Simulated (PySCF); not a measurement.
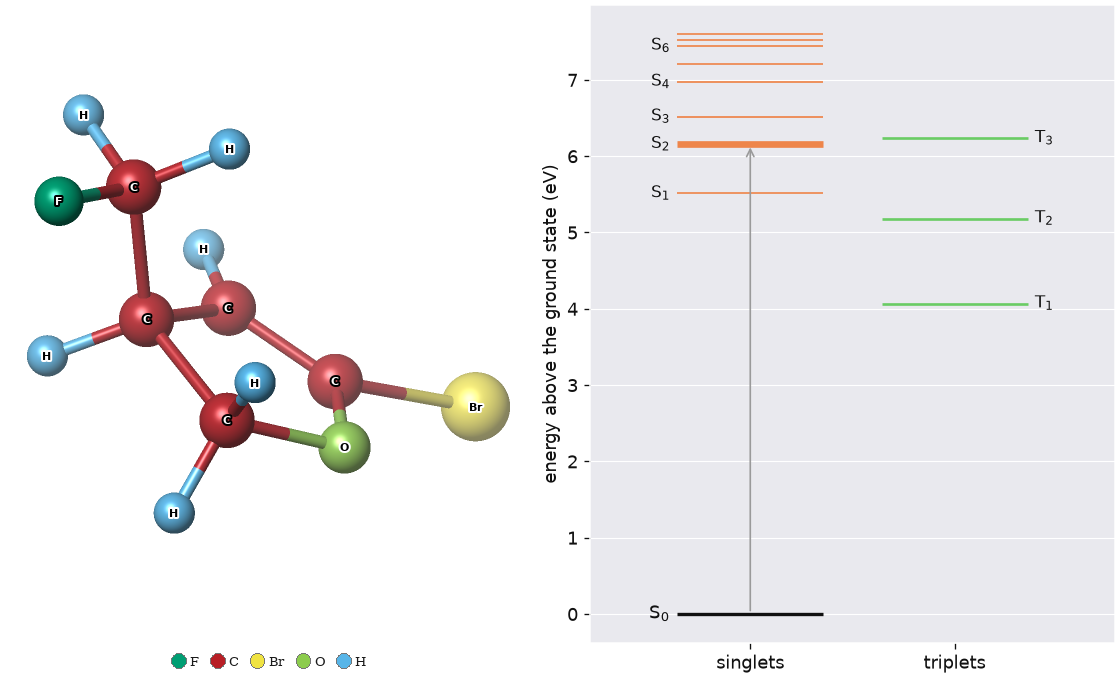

State diagram of C₅H₆BrFO, SMILES FC[C@H]1C=C(Br)OC1. Vertical TDDFT excitations, ωB97X-D/def2-SVPD in PySCF, at a GFN2-xTB geometry (no frequency check), gas phase. Triplets in the Tamm-Dancoff approximation; only the lowest 8 singlets and 3 triplets were computed. Thicker singlet lines are brighter; the arrow marks the brightest.

Question: What are the energy, strength and character of the state that the arrow marks?

Answer: S2 at 6.16 eV (201 nm), f = 0.241, mainly HOMO → LUMO+1 (96 %).

Question: How many of the triplet levels drawn lie below S1?

Answer: 2 of 3 (T1 4.07 eV, T2 5.18 eV, T3 6.23 eV; S1 5.51 eV).

Question: What character does the calculation give T1?

Answer: Mainly HOMO → LUMO+1 (89 %).

Known limits of this run: the tight-binding geometry is rougher than a DFT one and adds to the error; spin-orbit coupling is left out, and with Br it can shift these levels and split any degenerate set; one conformer of a flexible molecule; core orbitals are frozen in the response.

The TDDFT wB97X-D/def2-SVPD run behind this (14 atoms in its input) took 2 min of wall time on one thread of Intel Xeon at 2.7 GHz, with a peak memory of 0.95 GiB. The host was shared, so the time is rough.
